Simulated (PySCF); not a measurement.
**C5H9NSi: density, localisation and related maps**

Input file:

```
{"job": {"kind": "uv", "xc": "PBE0", "basis": "def2-SVPD", "nstates": 8, "ntriplets": 3}, "charge": 0, "multiplicity": 1}
C      2.805229    -0.192741    -0.006862
C      1.333151    -0.359994     0.142571
N      0.692595     0.307151     0.995219
C     -0.711627     0.207163     1.134047
C     -1.450594    -0.965491     0.525390
C     -2.310258    -0.430522    -0.345528
Si    -1.774949     1.353750    -0.042821
H      3.310324    -1.142949     0.162063
H      3.168582     0.542888     0.704405
H      3.039117     0.132911    -1.020070
H      0.863388    -1.088775    -0.534976
H     -0.934099     0.333119     2.197554
H     -1.286714    -2.002672     0.782658
H     -3.029618    -0.956157    -0.954917
H     -1.004042     2.013563    -1.092727
H     -2.718084     2.257700     0.610069
```

Launched as:

```sh
OMP_NUM_THREADS=1 python probes_run.py task.json out
```

Geometry: GFN2-xTB.

Theory: PBE0/def2-SVPD, SCF density, gas phase in PySCF.

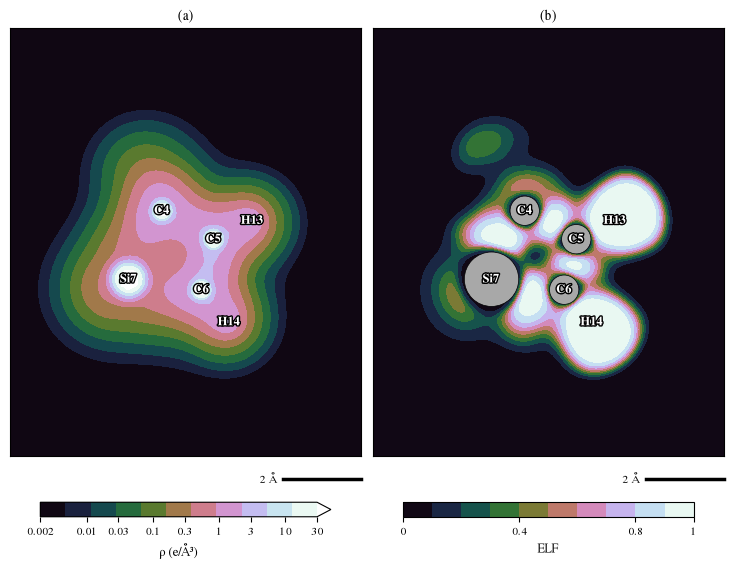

Figure 1. (a) total electron density; (b) electron localisation function on the plane of atoms C6, C5 and H13. Grey discs cover the atomic cores in the ELF map.

Interpret the plot.

Answer. Atoms in the plane: C, Si and H.
C–C (1.34 Å): ρ is about 2.3 e/Å³ halfway; the ELF peaks at about 0.90 between the atoms (a multiple bond).
C–Si (1.89 Å): the density is about 0.9 e/Å³ at the midpoint; the ELF peaks at about 0.95 between the atoms (a covalent bond).
C–H (1.08 Å): ρ at the midpoint is about 2 e/Å³; the ELF climbs to about 1 towards the hydrogen, as it does in any bond to H; an ordinary covalent bond to hydrogen.
C–C (1.51 Å): ρ is about 1.7 e/Å³ halfway; the ELF peaks at about 0.95 between the atoms; localised, covalent bonding.
C–Si (1.96 Å): ρ is about 0.83 e/Å³ halfway; the ELF peaks at about 0.95 between the atoms: a shared electron pair.

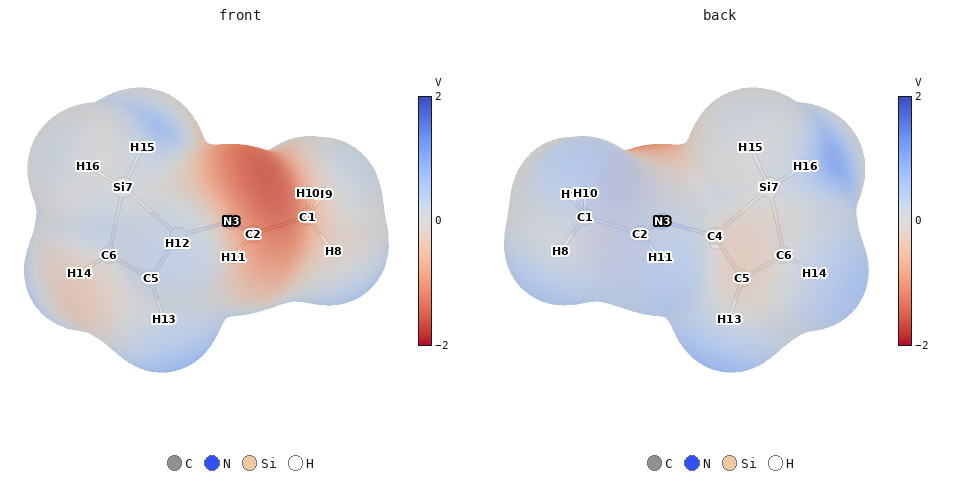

Figure 2. The electrostatic potential painted on the density surface at 0.001 e/bohr³, seen from the front and from behind; red is negative and blue positive.

Which sites attract a positive test charge, and which a negative one?

Answer. A positive charge is drawn to the negative regions and a negative charge to the positive ones. The most negative region (about −1.5 V, or −35 kcal/mol for a unit charge) lies over N3, the most positive (about +0.9 V, or +21 kcal/mol for a unit charge) over Si7. N3 is a likely acceptor of a hydrogen bond.

How polar is the molecule by this calculation?

Answer. Its dipole moment is 1.48 D.

The TDDFT PBE0/def2-SVPD run behind this (16 atoms in its input) took 71 s of wall time on one thread of Arm Neoverse N1, with a peak memory of 0.85 GiB. The host was shared, so the time is rough.
